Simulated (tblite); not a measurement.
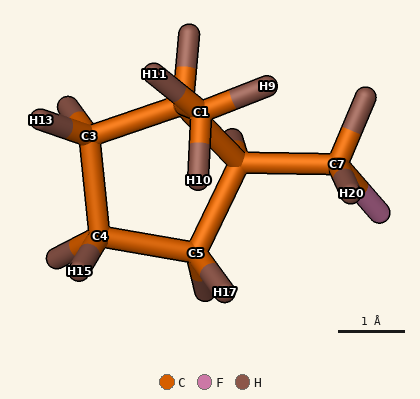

The input geometry (stick view, seen at a tilt; atoms are numbered from 1 in the order of the input). Bond lengths as drawn: C–C 1.51 to 1.54 Å, C–F 1.35 Å and C–H 1.08 to 1.10 Å.

**Geometry relaxation, with input and output: C₇H₁₃F**

- system: C₇H₁₃F, SMILES C[C@@H]1CCC[C@@H]1CF
- method: GFN2-xTB geometry optimisation, gas phase (tblite 0.8.0)

Input file:
```
{"job": {"xc": "GFN2-xTB", "basis": "xTB", "kind": "relax"}, "charge": 0, "multiplicity": 1}
C      1.791600     0.417200     0.368200
C      0.372500     0.191300     0.913200
C      0.100300    -1.308100     1.119500
C     -0.406500    -1.792900    -0.249100
C     -0.880400    -0.564900    -0.997500
C     -0.768300     0.602000    -0.019900
C     -0.599000     1.950100    -0.708700
F     -1.722900     2.218700    -1.411900
H      1.993900     1.487100     0.267300
H      1.921900    -0.049700    -0.605300
H      2.532100     0.005200     1.048300
H      0.291500     0.711000     1.882300
H      0.953600    -1.869300     1.479000
H     -0.702500    -1.431100     1.856400
H      0.400200    -2.284200    -0.789600
H     -1.213400    -2.531500    -0.107000
H     -0.242600    -0.404500    -1.881600
H     -1.908500    -0.687200    -1.363900
H     -1.697500     0.636400     0.568300
H      0.246300     1.963800    -1.397900
H     -0.471100     2.757600     0.029200
```

The first line tells a small driver script what to run in tblite; the rest is the geometry in Å.

Hardware: 1 CPU thread, shared host.

Launched with:
```bash
OMP_NUM_THREADS=1 python <driver script> task.json out
```

Log:
```
step      E/eV     max force
  0    -717.51136    0.979
  1    -717.54879    0.216
  2    -717.55348    0.139
  3    -717.55936    0.140
  4    -717.56100    0.112
  5    -717.56291    0.074
  6    -717.56360    0.058
  7    -717.56416    0.044
  8    -717.56453    0.043
  9    -717.56480    0.038
 10    -717.56480    0.038
 11    -717.56491    0.034
 12    -717.56528    0.033
 13    -717.56543    0.040
 14    -717.56585    0.043
 15    -717.56620    0.049
 16    -717.56661    0.049
 17    -717.56696    0.048
 18    -717.56729    0.039
 19    -717.56758    0.043
 20    -717.56783    0.041
 21    -717.56803    0.029
 22    -717.56815    0.023
 23    -717.56821    0.016
 24    -717.56826    0.015
 25    -717.56830    0.016
 26    -717.56836    0.020
 27    -717.56843    0.021
 28    -717.56852    0.021
 29    -717.56862    0.026
 30    -717.56875    0.027
 31    -717.56889    0.030
 32    -717.56904    0.028
 33    -717.56916    0.021
 34    -717.56926    0.022
 35    -717.56932    0.017
 36    -717.56935    0.011
 37    -717.56938    0.013
 38    -717.56941    0.015
 39    -717.56944    0.014
 40    -717.56948    0.012
 41    -717.56951    0.012
 42    -717.56954    0.013
 43    -717.56958    0.015
 44    -717.56963    0.017
 45    -717.56968    0.017
 46    -717.56972    0.011
 47    -717.56974    0.009
 48    -717.56976    0.008
 49    -717.56977    0.008
 50    -717.56978    0.006
 51    -717.56979    0.006
 52    -717.56980    0.006
 53    -717.56980    0.005
 54    -717.56981    0.004
 55    -717.56981    0.005
 56    -717.56981    0.004
```

Trajectory as extended XYZ (Å, eV, eV/Å), 5 of the 12 frames kept, from step=0 to step=56:
```
21
Properties=species:S:1:pos:R:3:forces:R:3 step=0 energy=-717.51136
C     1.7916    0.4172    0.3682   -0.2980   0.3150  -0.1270
C     0.3725    0.1913    0.9132    0.4740  -0.1480   0.6490
C     0.1003   -1.3081    1.1195   -0.5630   0.1950  -0.0710
C    -0.4065   -1.7929   -0.2491    0.0090  -0.8540   0.4780
C    -0.8804   -0.5649   -0.9975   -0.2730   0.1080  -0.8580
C    -0.7683    0.6020   -0.0199    0.0560  -0.0060   0.0690
C    -0.5990    1.9501   -0.7087    0.4150  -0.1420   0.6950
F    -1.7229    2.2187   -1.4119   -0.5130   0.3060  -0.4670
H     1.9939    1.4871    0.2673   -0.0230  -0.1580   0.0010
H     1.9219   -0.0497   -0.6053   -0.0440  -0.0110   0.0540
H     2.5321    0.0052    1.0483   -0.0740  -0.0490   0.0440
H     0.2915    0.7110    1.8823    0.0580   0.0020  -0.2440
H     0.9536   -1.8693    1.4790    0.2070   0.0270  -0.0430
H    -0.7025   -1.4311    1.8564    0.1170   0.0710  -0.0490
H     0.4002   -2.2842   -0.7896    0.0020  -0.0930  -0.0380
H    -1.2134   -2.5315   -0.1070    0.2970   0.2330  -0.1310
H    -0.2426   -0.4045   -1.8816   -0.2040   0.1190   0.2460
H    -1.9085   -0.6872   -1.3639    0.2380   0.1200   0.0670
H    -1.6975    0.6364    0.5683    0.1640   0.0990  -0.0460
H     0.2463    1.9638   -1.3979    0.0130  -0.0640  -0.1640
H    -0.4711    2.7576    0.0292   -0.0580  -0.0700  -0.0660
21
Properties=species:S:1:pos:R:3:forces:R:3 step=15 energy=-717.56620
C     1.7702    0.4212    0.3627    0.0050  -0.0050   0.0020
C     0.3735    0.1852    0.9314   -0.0040   0.0130  -0.0040
C     0.0885   -1.3083    1.1246    0.0010   0.0090   0.0000
C    -0.3962   -1.8129   -0.2424   -0.0040  -0.0040   0.0020
C    -0.8777   -0.5707   -1.0091    0.0170   0.0070   0.0030
C    -0.7648    0.5943   -0.0170   -0.0140   0.0200   0.0070
C    -0.5895    1.9434   -0.6942    0.0080   0.0230  -0.0260
F    -1.7195    2.2542   -1.4179    0.0030   0.0170   0.0250
H     1.9765    1.4837    0.2567   -0.0200  -0.0040  -0.0110
H     1.8898   -0.0576   -0.6048   -0.0310   0.0030  -0.0060
H     2.5132    0.0038    1.0388    0.0060  -0.0040   0.0120
H     0.2945    0.7221    1.8813    0.0060   0.0060  -0.0010
H     0.9664   -1.8501    1.4731   -0.0050   0.0010   0.0060
H    -0.7018   -1.4316    1.8665    0.0100  -0.0030   0.0040
H     0.4147   -2.3027   -0.7808   -0.0100  -0.0150   0.0080
H    -1.2002   -2.5370   -0.1220    0.0160  -0.0410  -0.0080
H    -0.2418   -0.3831   -1.8742    0.0020   0.0110  -0.0250
H    -1.8995   -0.6790   -1.3699    0.0220   0.0020  -0.0020
H    -1.6879    0.6448    0.5690   -0.0270  -0.0010   0.0200
H     0.2391    1.9473   -1.4069    0.0270  -0.0250  -0.0330
H    -0.4563    2.7499    0.0348   -0.0070  -0.0100   0.0260
21
Properties=species:S:1:pos:R:3:forces:R:3 step=30 energy=-717.56875
C     1.7553    0.4213    0.3548    0.0030  -0.0020   0.0020
C     0.3635    0.1867    0.9341   -0.0060   0.0190  -0.0030
C     0.0847   -1.3068    1.1294   -0.0050   0.0110   0.0130
C    -0.3866   -1.8156   -0.2405   -0.0030   0.0020   0.0010
C    -0.8714   -0.5750   -1.0097    0.0000   0.0110  -0.0070
C    -0.7721    0.5931   -0.0185    0.0040   0.0100  -0.0130
C    -0.5807    1.9440   -0.6917    0.0050  -0.0030   0.0110
F    -1.7175    2.2955   -1.3848    0.0090  -0.0040   0.0250
H     1.9560    1.4836    0.2390    0.0030  -0.0060  -0.0100
H     1.8591   -0.0648   -0.6106    0.0150   0.0100  -0.0060
H     2.5058    0.0095    1.0259    0.0060  -0.0040   0.0060
H     0.2872    0.7280    1.8813   -0.0010   0.0000   0.0100
H     0.9631   -1.8423    1.4852    0.0040  -0.0070   0.0050
H    -0.7082   -1.4322    1.8671   -0.0170  -0.0080   0.0110
H     0.4333   -2.3003   -0.7697   -0.0010   0.0060  -0.0150
H    -1.1818   -2.5509   -0.1282   -0.0050  -0.0080   0.0010
H    -0.2317   -0.3831   -1.8718   -0.0040   0.0010  -0.0090
H    -1.8896   -0.6873   -1.3782    0.0050  -0.0180   0.0010
H    -1.7000    0.6457    0.5620    0.0150   0.0000  -0.0170
H     0.2331    1.9332   -1.4235   -0.0190  -0.0130   0.0060
H    -0.4103    2.7345    0.0479   -0.0070   0.0020  -0.0120
21
Properties=species:S:1:pos:R:3:forces:R:3 step=40 energy=-717.56948
C     1.7559    0.4215    0.3543    0.0030  -0.0050   0.0000
C     0.3629    0.1867    0.9324    0.0000   0.0120  -0.0020
C     0.0787   -1.3053    1.1319    0.0060   0.0090   0.0040
C    -0.3817   -1.8165   -0.2410    0.0010   0.0000   0.0050
C    -0.8696   -0.5782   -1.0129   -0.0010   0.0010   0.0000
C    -0.7707    0.5914   -0.0231   -0.0010   0.0050  -0.0030
C    -0.5794    1.9446   -0.6898    0.0000   0.0010  -0.0040
F    -1.7282    2.3145   -1.3525    0.0070  -0.0030   0.0050
H     1.9546    1.4840    0.2350   -0.0020  -0.0070   0.0000
H     1.8649   -0.0645   -0.6106   -0.0010  -0.0040  -0.0020
H     2.5072    0.0137    1.0272   -0.0030  -0.0060   0.0080
H     0.2863    0.7313    1.8779   -0.0050  -0.0020   0.0070
H     0.9512   -1.8431    1.4991    0.0080  -0.0030  -0.0040
H    -0.7221   -1.4254    1.8630   -0.0040  -0.0010  -0.0070
H     0.4431   -2.2956   -0.7679    0.0030   0.0050   0.0020
H    -1.1732   -2.5566   -0.1323   -0.0010  -0.0050  -0.0050
H    -0.2344   -0.3886   -1.8789    0.0050   0.0060   0.0020
H    -1.8881   -0.6974   -1.3779   -0.0060   0.0030   0.0030
H    -1.6999    0.6437    0.5543    0.0040  -0.0020   0.0040
H     0.2172    1.9288   -1.4397   -0.0100   0.0000  -0.0060
H    -0.3838    2.7281    0.0510   -0.0030  -0.0040  -0.0070
21
Properties=species:S:1:pos:R:3:forces:R:3 step=56 energy=-717.56981
C     1.7568    0.4169    0.3575   -0.0010   0.0000   0.0010
C     0.3621    0.1882    0.9335   -0.0010   0.0010  -0.0010
C     0.0767   -1.3036    1.1327    0.0000   0.0010   0.0010
C    -0.3764   -1.8145   -0.2426    0.0010  -0.0010   0.0000
C    -0.8697   -0.5772   -1.0126    0.0000   0.0010   0.0020
C    -0.7704    0.5929   -0.0234    0.0000   0.0020   0.0000
C    -0.5816    1.9448   -0.6934    0.0010   0.0010  -0.0010
F    -1.7402    2.3217   -1.3345    0.0030  -0.0010   0.0000
H     1.9595    1.4780    0.2339   -0.0020  -0.0010  -0.0010
H     1.8662   -0.0739   -0.6050    0.0000   0.0010   0.0020
H     2.5042    0.0088    1.0348    0.0000   0.0010   0.0000
H     0.2841    0.7327    1.8791    0.0020  -0.0010  -0.0010
H     0.9480   -1.8413    1.5034    0.0000  -0.0010   0.0000
H    -0.7283   -1.4243    1.8589   -0.0020   0.0000  -0.0010
H     0.4541   -2.2853   -0.7679    0.0030   0.0010   0.0000
H    -1.1623   -2.5614   -0.1396   -0.0010   0.0000  -0.0010
H    -0.2363   -0.3855   -1.8797   -0.0030   0.0020   0.0000
H    -1.8892   -0.6978   -1.3748    0.0000  -0.0010   0.0030
H    -1.6988    0.6463    0.5553    0.0000  -0.0010  -0.0010
H     0.2000    1.9239   -1.4587    0.0000  -0.0010   0.0010
H    -0.3676    2.7276    0.0427   -0.0010  -0.0010   0.0000
```

Results in brief:

| quantity | value |
| --- | --- |
| outcome | converged |
| total energy | −717.5698 eV |
| peak memory | 0.2 GiB |

Time and hardware: the GFN2-xTB geometry optimisation behind this (21 atoms in its input) needed 0.29 s (wall time) on one thread of Arm Neoverse V2. The machine was shared with other jobs.
